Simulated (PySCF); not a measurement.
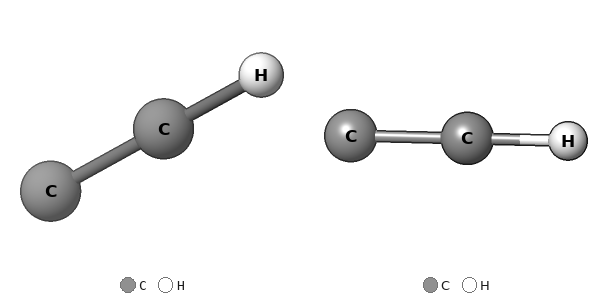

Both panels show the same species.

State: charge −1, singlet. Computed geometry: PBE0-D3(BJ)/def2-SVP optimisation. No frequency run is at hand to confirm it as a minimum.

What does the picture show?

Formula C2H(-). As SMILES it reads `[C-]#C`. The point group is C∞v. All atoms lie on one line. Coordination: 1 C linear.

More results for the same structure follow; atom numbers are the same in all pictures, views and colours differ.

**Bond orders**

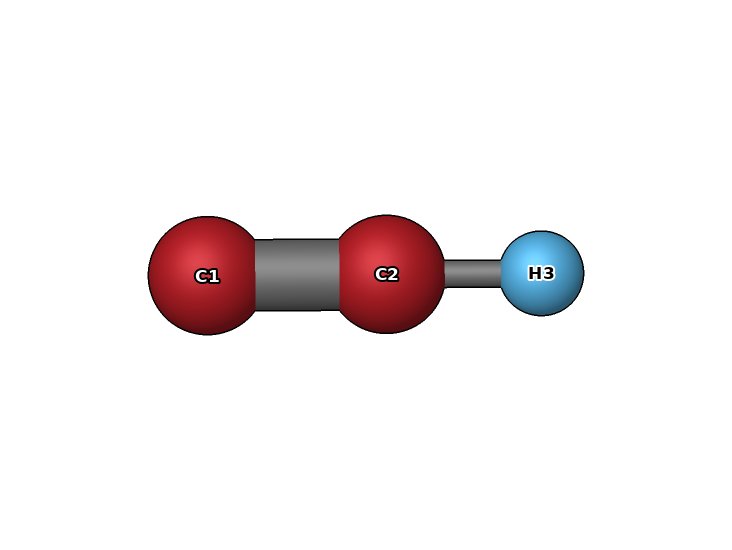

The thickness of each stick grows with its Mayer bond order. No frequency run is at hand to confirm it as a minimum. Method: PBE0/pcSseg-1 in benzene (IEF-PCM) (PySCF 2.14.0).

List the Mayer bond orders of C1–C2, C2–H3.

```json
{"bond": "C1–C2", "Mayer order": "3.06", "length (Å)": "1.250"}
{"bond": "C2–H3", "Mayer order": "1.00", "length (Å)": "1.081"}
```

**Electronic properties**

No frequency run is at hand to confirm it as a minimum. Method: B3LYP/def2-SVPD in benzene (IEF-PCM) (PySCF 2.14.0).

Predict the main results.

- HOMO energy (Kohn–Sham orbital): −3.59 eV
- mean static polarisability: 38.1 bohr³

**Charges**

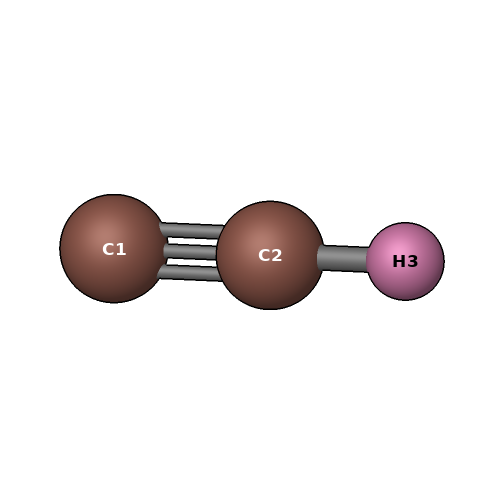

The questions are on IAO charges. No frequency run is at hand to confirm it as a minimum. Properties computed with PBE0/pcSseg-1 in benzene (IEF-PCM) (PySCF 2.14.0).

Give the IAO charges atom by atom.

```
atom  value (e)
  C1      −0.61
  C2      −0.52
  H3       0.12
```

Wall times with 3 atoms in the input: TDDFT B3LYP/def2-SVPD, 3.4 s; PBE0/pcSseg-1 NMR shielding, 5.7 s; PBE0-D3(BJ)/def2-SVP geometry optimisation, 9.2 s. They ran on one thread (processor not recorded). This isn't a like-for-like benchmark.
